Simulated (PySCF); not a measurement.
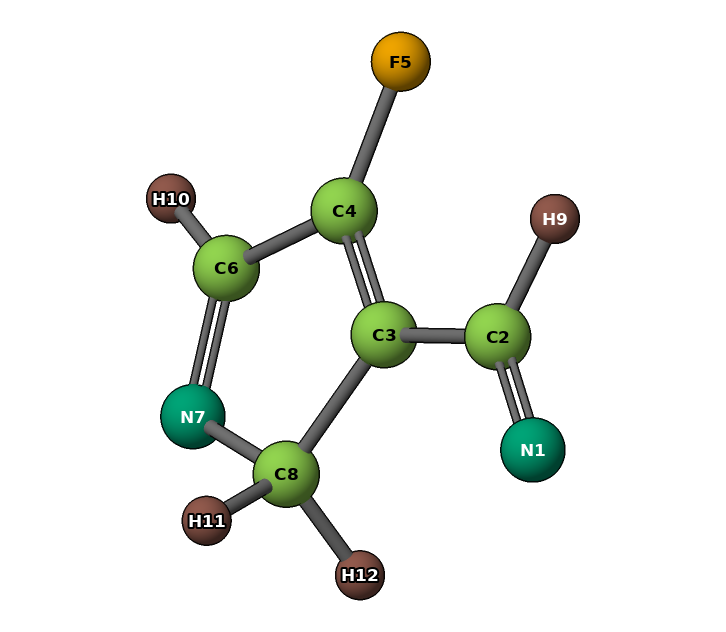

The questions are on Mulliken spin populations. Charge 0, doublet. Computed geometry: GFN2-xTB optimisation. No frequency run is at hand to confirm it as a minimum. Method: UKS B3LYP, pcH-1 on C F H N, non-relativistic (PySCF 2.14.0).

Question: Which atom carries the largest spin population?

Answer: N1 (0.98 e).

Question: Which atom has the lowest spin population?

Answer: C2 (−0.17 e); a negative value comes from spin polarisation.

List the Mulliken spin populations.

| atom | value (e) |
| --- | --- |
| N1 | 0.98 |
| C2 | −0.17 |
| C3 | 0.11 |
| C4 | −0.04 |
| F5 | 0.00 |
| C6 | 0.02 |
| N7 | −0.03 |
| C8 | 0.00 |
| H9 | 0.12 |
| H10 | 0.00 |
| H11 | 0.00 |
| H12 | 0.00 |

Mulliken values depend strongly on the basis set.

Time and hardware: the PySCF run behind this (12 atoms in its input) took 42 s (wall time) on one thread of Arm Neoverse V2, with a peak memory of 0.97 GiB. The host was shared, so the time is rough.
